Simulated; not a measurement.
```xyz
4
charge -1, multiplicity 1
O    -2.4832    0.5526   -0.6571
Si   -1.3526    0.6645    0.3832
Si    0.8764    0.3265    0.3427
F    -1.8007    1.1317    1.8857
```

Work out the structure from the coordinates.

Formula Si₂OF⁻. The point group is Cs. All atoms lie on one plane. Coordination: 1 Si trigonal planar.

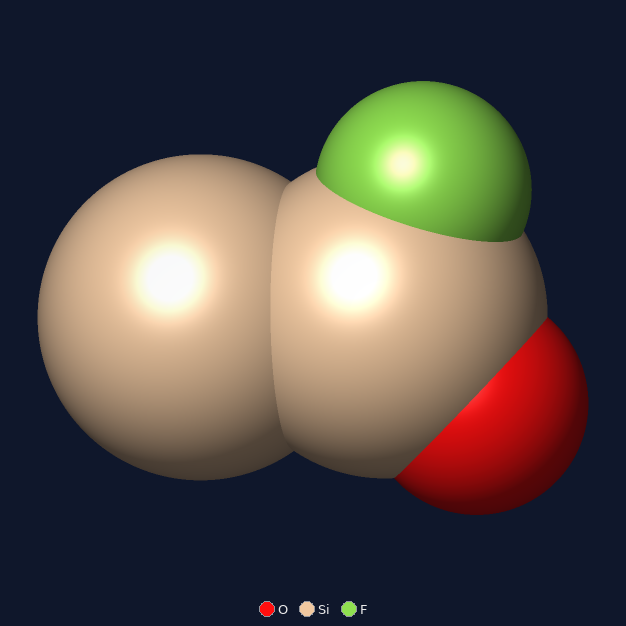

(Drawn from a calculation with the program.)

Cost: the r2SCAN-D4/def2-TZVPPD run behind this (4 atoms in its input) took 7.5 s on 2 threads of Arm Neoverse V1. The host was shared with other jobs. The program was a development build.
